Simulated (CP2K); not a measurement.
**C2H6FNSn (SMILES [F][SnH]1[CH2]N[CH2]1): MNDO**

Aim: the energy change on altering one bond length of C2H6FNSn at MNDO, from 2 runs. 

Program for the calculation: CP2K 2026.2.

1 further run of the same task is left out (set aside as unsound or not needed).

### 1 The molecule

C2H6FNSn has 11 atoms, charge 0, and is taken as a singlet. As SMILES, `[F][SnH]1[CH2]N[CH2]1`. The shape comes from a force field and isn't a relaxed structure.

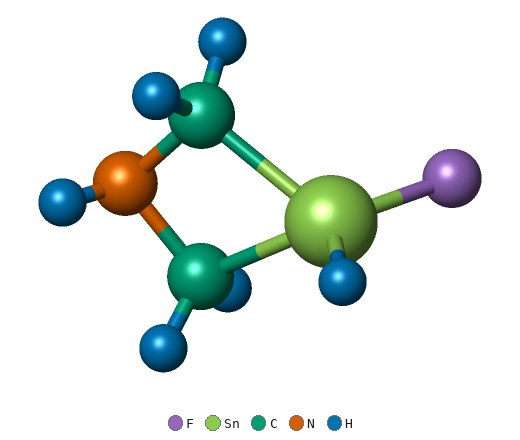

Viewed from a chosen angle; fluorine purple, tin green, carbon teal, nitrogen orange, hydrogen blue.

### 2 Energy and forces at MNDO

The input, molecule.pdb:

```
HETATM    1 F    MOL A   1      -2.867  -0.163  -0.030  1.00  0.00           F
HETATM    2 Sn   MOL A   1      -1.196   0.655   0.407  1.00  0.00          SN
HETATM    3 C    MOL A   1       0.264  -0.819   0.782  1.00  0.00           C
HETATM    4 N    MOL A   1       1.144  -0.704  -0.444  1.00  0.00           N
HETATM    5 C    MOL A   1       0.279   0.314  -1.119  1.00  0.00           C
HETATM    6 H    MOL A   1      -1.064   2.170   1.306  1.00  0.00           H
HETATM    7 H    MOL A   1      -0.129  -1.828   0.887  1.00  0.00           H
HETATM    8 H    MOL A   1       0.942  -0.547   1.685  1.00  0.00           H
HETATM    9 H    MOL A   1       2.012  -0.295  -0.166  1.00  0.00           H
HETATM   10 H    MOL A   1      -0.183  -0.078  -2.005  1.00  0.00           H
HETATM   11 H    MOL A   1       0.863   1.239  -1.282  1.00  0.00           H
END
```

The input, calc.inp:

```
&global
  project calc
  run_type ENERGY_FORCE
  print_level MEDIUM
&end global
&force_eval
  method QS
  &dft
    &qs
      method MNDO
      eps_default 1.0E-10
      &se
        &coulomb
          cutoff [angstrom] 50
          rc_range [angstrom] 0
        &end coulomb
        &exchange
          cutoff [angstrom] 50
          rc_range [angstrom] 0
        &end exchange
      &end se
    &end qs
    &poisson
      periodic NONE
      poisson_solver ANALYTIC
    &end poisson
    &scf
      scf_guess ATOMIC
      eps_scf 1.0E-06
      max_scf 30
      &ot
        minimizer DIIS
        preconditioner FULL_SINGLE_INVERSE
      &end ot
      &outer_scf
        eps_scf 1.0E-06
        max_scf 8
      &end outer_scf
    &end scf
    &print
      &moments
        periodic F
        reference COM
        max_moment 1
      &end moments
      &mo_cubes
        nlumo 5
        nhomo -1
        write_cube F
      &end mo_cubes
      &hirshfeld OFF
      &end hirshfeld
    &end print
  &end dft
  &subsys
    &cell
      abc 20.9 20 19.7
      periodic NONE
    &end cell
    &topology
      coord_file_name molecule.pdb
      coord_file_format PDB
      conn_file_format OFF
      &center_coordinates
      &end center_coordinates
    &end topology
  &end subsys
  &print
    &forces ON
    &end forces
  &end print
&end force_eval
```

On the command line:

```bash
OMP_NUM_THREADS=1 cp2k.psmp -i calc.inp > calc.out 2>&1
```

The log of the run:

```text
CP2K| version string:                                       CP2K version 2026.2
[...]
 GLOBAL| Method name                                                        CP2K
[...]
 GLOBAL| Run type                                                   ENERGY_FORCE
[...]
                             - Atoms:                                         11
[...]
                             - Spherical basis functions:                     26
[...]
 Number of electrons:                                                         30
[...]
     1 OT DIIS     0.80E-01    0.0     0.36531567       -34.3284734235 -3.43E+01
[...]
    29 OT DIIS     0.80E-01    0.0     0.00000080       -41.1676549235 -1.05E-10
  *** SCF run converged in    29 steps ***
  Core-core repulsion energy [eV]:                           2083.98881307701640
  Core Hamiltonian energy [eV]:                             -1812.76662935422951
  Two-electron integral energy [eV]:                        -2782.90208864057149
  Electronic energy [eV]:                                   -3204.21767367451548
  Total energy [eV]:                                        -1120.22886059749885
  Atomic reference energy [eV]:                              1121.24025198613117
  Heat of formation [kcal/mol]:                                23.32324134222495
[...]
 SE_DIPOLE| Moment [Debye]         -1.86501888      -2.84639549      -1.55419259
 SE_DIPOLE| Derivative [a.u.]       0.00000000       0.00000000       0.00000000
 *** WARNING in qs_scf_post_se.F:140 :: Printing of MO cube files not ***
 *** implemented for Semi-Empirical method.                           ***
 ENERGY| Total FORCE_EVAL ( QS ) energy [hartree]            -41.167654923539558
 FORCES| Atomic forces [hartree/bohr]
 FORCES|   Atom     x               y               z               |f|
 FORCES|      1  2.52134811E-03  8.74262669E-03  5.67101506E-03   1.07215265E-02
 FORCES|      2  4.17816318E-02  1.16036080E-02  2.91344767E-04   4.33639638E-02
 FORCES|      3  5.12871435E-02  1.07753121E-03  3.55773299E-02   6.24281872E-02
 FORCES|      4 -7.53076405E-02  1.79752979E-02  1.82807836E-02   7.95521156E-02
 FORCES|      5  2.34776390E-02  1.63328185E-02  5.40849284E-03   2.91069113E-02
 FORCES|      6 -1.46011160E-02 -3.48793040E-02 -1.86892098E-02   4.21787269E-02
 FORCES|      7 -3.48535645E-03 -1.01459171E-02  1.93643845E-03   1.09012448E-02
 FORCES|      8 -2.55081660E-02 -1.22704057E-02 -1.61708481E-02   3.25994742E-02
 FORCES|      9  8.93818459E-03  5.03898306E-03 -4.78201662E-04   1.02718631E-02
 FORCES|     10 -5.84006311E-03 -6.97146037E-03 -2.13075715E-02   2.31672225E-02
 FORCES|     11 -3.26360493E-03  3.49622192E-03 -1.05195736E-02   1.15557827E-02
 FORCES| Sum     6.24500451E-16  5.63785130E-16  6.24500451E-16
 FORCES| Total atomic force                                       1.04778590E-15
[...]
```

Wall time 2.1 s (1 thread of AMD EPYC 7R43 (Zen 3), shared host); peak memory 0.18 GiB.

### 3 The distorted shape at the same level

molecule.pdb: that of step 2 with these lines changed.

```diff
@@ -1,2 +1,2 @@
-HETATM    1 F    MOL A   1      -2.867  -0.163  -0.030  1.00  0.00           F
+HETATM    1 F    MOL A   1      -3.034  -0.245  -0.073  1.00  0.00           F
 HETATM    2 Sn   MOL A   1      -1.196   0.655   0.407  1.00  0.00          SN
```

The input, job.inp:

```
&GLOBAL
 PROJECT job
 RUN_TYPE ENERGY_FORCE
 PRINT_LEVEL MEDIUM
&END GLOBAL

&FORCE_EVAL
 METHOD QS
 &DFT
  &QS
   METHOD MNDO
   EPS_DEFAULT 1.0E-10
   &SE
    &COULOMB
     CUTOFF [angstrom] 50
     RC_RANGE [angstrom] 0
    &END COULOMB
    &EXCHANGE
     CUTOFF [angstrom] 50
     RC_RANGE [angstrom] 0
    &END EXCHANGE
   &END SE
  &END QS
  &POISSON
   PERIODIC NONE
   POISSON_SOLVER ANALYTIC
  &END POISSON
  &SCF
   SCF_GUESS ATOMIC
   EPS_SCF 1.0E-06
   MAX_SCF 30
   &OT
    MINIMIZER DIIS
    PRECONDITIONER FULL_SINGLE_INVERSE
   &END OT
   &OUTER_SCF
    EPS_SCF 1.0E-06
    MAX_SCF 8
   &END OUTER_SCF
  &END SCF
  &PRINT
   &MOMENTS
    PERIODIC F
    REFERENCE COM
    MAX_MOMENT 1
   &END MOMENTS
   &MO_CUBES
    NLUMO 5
    NHOMO -1
    WRITE_CUBE F
   &END MO_CUBES
   &HIRSHFELD OFF
   &END HIRSHFELD
  &END PRINT
 &END DFT
 &SUBSYS
  &CELL
   ABC 21 20 19.7
   PERIODIC NONE
  &END CELL
  &TOPOLOGY
   COORD_FILE_NAME molecule.pdb
   COORD_FILE_FORMAT PDB
   CONN_FILE_FORMAT OFF
   &CENTER_COORDINATES
   &END CENTER_COORDINATES
  &END TOPOLOGY
 &END SUBSYS
 &PRINT
  &FORCES ON
  &END FORCES
 &END PRINT
&END FORCE_EVAL
```

On the command line:

```bash
OMP_NUM_THREADS=1 cp2k.psmp -i job.inp > job.out 2>&1
```

The log of the run:

```text
CP2K| version string:                                       CP2K version 2026.2
[...]
 GLOBAL| Method name                                                        CP2K
[...]
 GLOBAL| Run type                                                   ENERGY_FORCE
[...]
                             - Atoms:                                         11
[...]
                             - Spherical basis functions:                     26
[...]
 Number of electrons:                                                         30
[...]
     1 OT DIIS     0.80E-01    0.0     0.36453095       -34.4038082253 -3.44E+01
[...]
    20 OT DIIS     0.80E-01    0.0     0.00000080       -41.1498802154 -1.38E-10
  *** SCF run converged in    20 steps ***
  Core-core repulsion energy [eV]:                           2050.41950193536013
  Core Hamiltonian energy [eV]:                             -1809.81661805694944
  Two-electron integral energy [eV]:                        -2720.69614014325998
  Electronic energy [eV]:                                   -3170.16468812857920
  Total energy [eV]:                                        -1119.74518619321930
  Atomic reference energy [eV]:                              1121.24025198613117
  Heat of formation [kcal/mol]:                                34.47703896089168
[...]
 SE_DIPOLE| Moment [Debye]         -2.43500364      -2.97687769      -1.61879252
 SE_DIPOLE| Derivative [a.u.]       0.00000000       0.00000000       0.00000000
 *** WARNING in qs_scf_post_se.F:140 :: Printing of MO cube files not ***
 *** implemented for Semi-Empirical method.                           ***
 ENERGY| Total FORCE_EVAL ( QS ) energy [hartree]            -41.149880215475605
 FORCES| Atomic forces [hartree/bohr]
 FORCES|   Atom     x               y               z               |f|
 FORCES|      1  6.75183173E-02  3.89618094E-02  2.16724598E-02   8.09100815E-02
 FORCES|      2 -2.06825871E-02 -1.85137917E-02 -1.56318526E-02   3.18572552E-02
 FORCES|      3  5.01264352E-02  9.35935699E-04  3.54147647E-02   6.13819277E-02
 FORCES|      4 -7.54673571E-02  1.83823480E-02  1.84457738E-02   7.98340734E-02
 FORCES|      5  2.26084589E-02  1.59185232E-02  5.22531600E-03   2.81397534E-02
 FORCES|      6 -1.45982107E-02 -3.52281052E-02 -1.88533828E-02   4.25391254E-02
 FORCES|      7 -3.58749358E-03 -1.00738483E-02  1.87821291E-03   1.08572655E-02
 FORCES|      8 -2.56038866E-02 -1.20903753E-02 -1.60659321E-02   3.25553430E-02
 FORCES|      9  9.03937773E-03  4.99645466E-03 -4.96116510E-04   1.03402631E-02
 FORCES|     10 -5.96252597E-03 -6.98909861E-03 -2.12216422E-02   2.31248202E-02
 FORCES|     11 -3.39052803E-03  3.70014818E-03 -1.03676011E-02   1.15184169E-02
 FORCES| Sum     1.66533454E-16 -3.46944695E-16 -4.85722573E-16
 FORCES| Total atomic force                                       6.19701889E-16
[...]
```

Wall time 2 s (1 thread of AMD EPYC 7R43 (Zen 3), shared host); peak memory 0.18 GiB.

### 4 What came out

At MNDO:

| quantity | value |
| --- | --- |
| first shape: total energy | -41.16765 Eh |
| first shape: dipole moment | 3.74 D |
| first shape: heat of formation at this unrelaxed shape | 23.3 kcal/mol |
| first shape: largest force on an atom | 4.091 eV/Å |
| distorted shape: total energy | -41.14988 Eh |
| distorted shape: dipole moment | 4.17 D |
| distorted shape: heat of formation at this unrelaxed shape | 34.5 kcal/mol |
| distorted shape: largest force on an atom | 4.161 eV/Å |
| energy change with the F1–Sn2 bond stretched from 1.911 to 2.102 Å | 0.484 eV |

**Reading.** With the F1–Sn2 bond stretched from 1.911 to 2.102 Å the energy rises by 0.48 eV (11.2 kcal/mol). The first shape isn't relaxed at this level, so the change isn't measured from a minimum. The largest force (first shape) is 4.09 eV/Å: the shape isn't a stationary point for this species at this level.
